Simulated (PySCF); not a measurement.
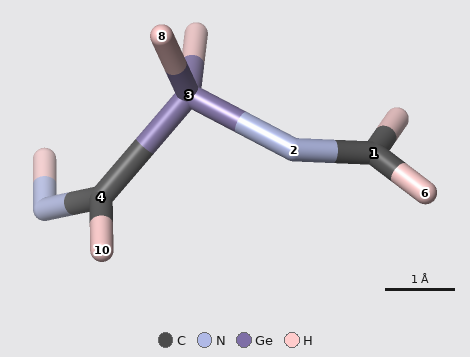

Figure 1. The structure (stick view, seen at a tilt; atoms are numbered from 1 in the order of the input). Sticks mark near contacts.

NMR shielding calculation, with input and output: C2H6GeN2

C2H6GeN2, computed with GIAO PBE0/pcSseg-1 NMR shielding, non-relativistic, gas phase (PySCF 2.14.0).

The geometry comes from this level: GFN2-xTB. Figures and captions count atoms from 1; the log counts them from 0 in places.

The program's output:
```
coarse grid: 42848 points
cycle   1  E = -2265.4511572503  dE = -1.865e-01  |g| = 9.414e-01  |ddm| = 3.114e+00
cycle   2  E = -2265.3380856462  dE =  1.131e-01  |g| = 1.158e+00  |ddm| = 1.226e+00
cycle   3  E = -2265.5228421134  dE = -1.848e-01  |g| = 2.458e-01  |ddm| = 8.946e-01
cycle   4  E = -2265.5348569947  dE = -1.201e-02  |g| = 7.554e-02  |ddm| = 1.771e-01
cycle   5  E = -2265.5357672950  dE = -9.103e-04  |g| = 9.951e-03  |ddm| = 5.439e-02
cycle   6  E = -2265.5357825759  dE = -1.528e-05  |g| = 6.963e-03  |ddm| = 1.300e-02
cycle   7  E = -2265.5357929076  dE = -1.033e-05  |g| = 1.388e-03  |ddm| = 4.726e-03
cycle   8  E = -2265.5357933435  dE = -4.359e-07  |g| = 3.133e-04  |ddm| = 1.206e-03
final grid: 89672 points
cycle   9  E = -2265.5358086778  dE =  1.818e-09  |g| = 4.504e-04  |ddm| = 1.188e-03
cycle  10  E = -2265.5358085786  dE =  9.915e-08  |g| = 8.132e-04  |ddm| = 1.012e-03
cycle  11  E = -2265.5358087209  dE = -1.423e-07  |g| = 9.740e-05  |ddm| = 6.260e-04
cycle  12  E = -2265.5358087228  dE = -1.913e-09  |g| = 8.412e-06  |ddm| = 6.027e-05
cycle  13  E = -2265.5358087228  dE = -1.910e-11  |g| = 6.649e-06  |ddm| = 1.201e-05
```

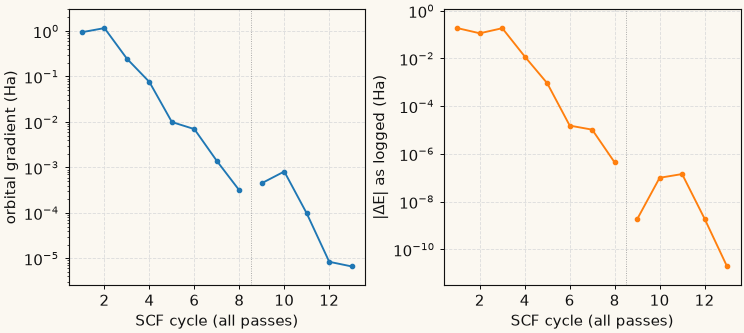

Figure 2. Convergence of the self-consistent field: orbital gradient and size of the energy change against the SCF cycle. The dotted line marks the change from a coarse to the final integration grid. The first 8 cycles use a coarse grid, the final grid takes over at cycle 9, and the field converges after 13 cycles in all.

```
converged SCF energy = -2265.5358087228

GIAO shielding tensors (ppm)
atom      isotropic    diamagn.    paramagn.     s11        s22        s33       span
  0 C       13.221     252.712    -239.491    -85.032      2.395    122.300    207.332
  1 N     -158.801     332.023    -490.825   -585.893   -176.773    286.263    872.156
  2 Ge    1447.585    2756.902   -1309.317   1305.576   1478.875   1558.304    252.728
  3 C        1.397     255.819    -254.423   -110.457     -9.706    124.353    234.809
  4 N     -171.334     321.856    -493.189   -624.132   -125.680    235.811    859.942
  5 H       22.775      28.427      -5.652     21.559     22.523     24.242      2.684
  6 H       22.983      30.407      -7.424     20.839     21.719     26.391      5.552
  7 H       26.488      29.046      -2.559     21.024     21.718     36.721     15.697
  8 H       26.811      29.796      -2.984     21.675     21.958     36.801     15.127
  9 H       22.335      29.738      -7.403     18.038     21.268     27.698      9.660
 10 H       18.649      33.957     -15.308      4.539     24.687     26.721     22.182
```

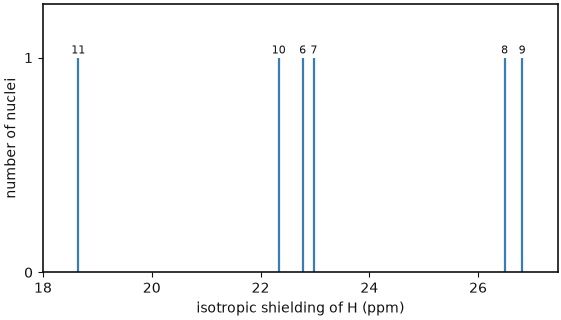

Figure 3. Isotropic shieldings of the hydrogen nuclei in this fixed geometry, labelled by atom number; shielding grows to the right, so chemical shift grows to the left. The least shielded is H11 (18.6 ppm), the most shielded H9 (26.8 ppm).

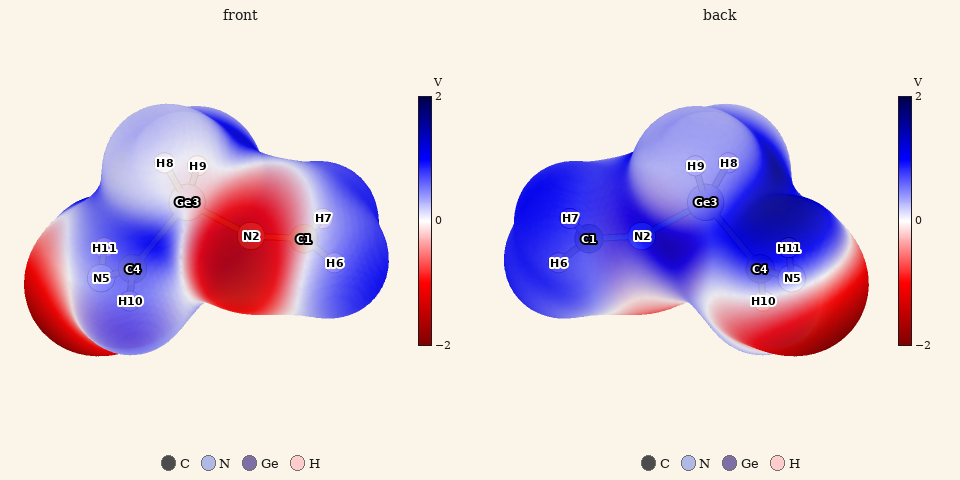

Figure 4. The electrostatic potential painted on the density surface at 0.002 e/bohr³, seen at a tilt and from behind; red is negative and blue positive.

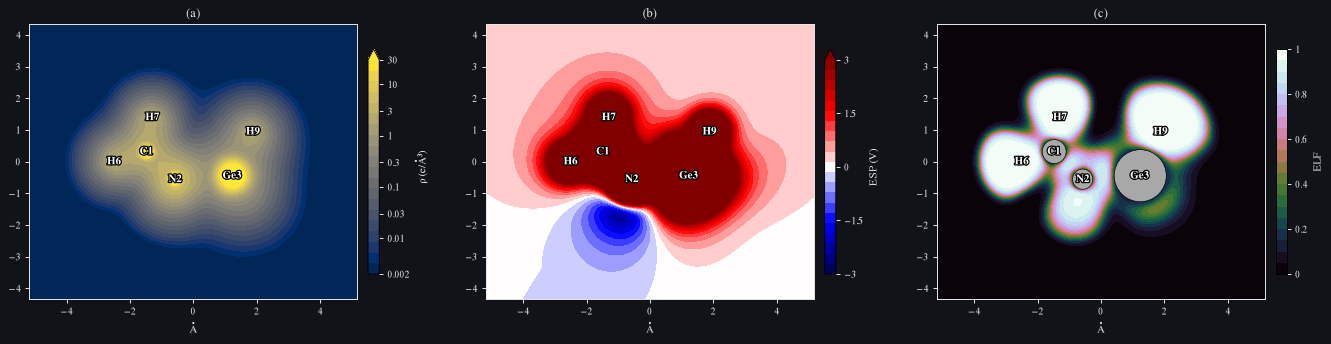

Figure 5. (a) total electron density; (b) molecular electrostatic potential; (c) electron localisation function on the plane of atoms N2, C1 and H7. Grey discs, where drawn, cover atomic cores. C–N (1.25 Å): ρ is about 2.8 e/Å³ halfway; the ELF peaks at about 0.90 between the atoms (a double or triple bond). Ge–N (1.82 Å): ρ is about 0.98 e/Å³ halfway; the ELF peaks at about 0.90 in the valence shell of N, 0.6 Å from its nucleus, and is about 0.45 at the midpoint. Ge–H (1.53 Å): ρ at the midpoint is about 1.1 e/Å³, with its minimum of 0.91 e/Å³ about 0.9 Å from Ge; the ELF climbs to about 1 towards the hydrogen.

This output came from the following input.

The input:
```
{"job": {"kind": "nmr", "xc": "PBE0", "basis": "pcSseg-1"}, "charge": 0, "multiplicity": 1}
C      2.274845    -0.325147     0.635516
N      1.235965     0.372004     0.647598
Ge    -0.103067     0.600154    -0.567208
C     -1.744899    -0.014434     0.367561
N     -2.697527    -0.688557    -0.080912
H      2.925320    -0.319888     1.508182
H      2.604564    -0.956544    -0.194947
H     -0.107560     2.089498    -0.764181
H      0.053689    -0.072803    -1.929011
H     -1.821925     0.283191     1.412064
H     -2.613979    -0.964803    -1.060625
```

The first line tells a small driver script what to run in PySCF; the rest is the geometry in Å.

Command:
```bash
OMP_NUM_THREADS=1 python <driver script> task.json out
```

Summary:

- outcome: converged
- total energy: −2265.535809 hartree
- HOMO: −6.96 eV
- LUMO: −0.99 eV
- dipole moment: 2.60 D
- isotropic shielding, C: 1.4 to 13.2 ppm
- isotropic shielding, N: −171.3 to −158.8 ppm
- isotropic shielding, Ge: 1447.6 ppm
- isotropic shielding, H: 18.6 to 26.8 ppm
- hardware: 1 CPU thread, shared host
- wall time: 19 s
- peak memory: 0.81 GiB

Spin–orbit coupling is left out, which matters for the heavy atoms.

Hardware used: one thread of Arm Neoverse V1. The machine was shared with other jobs.
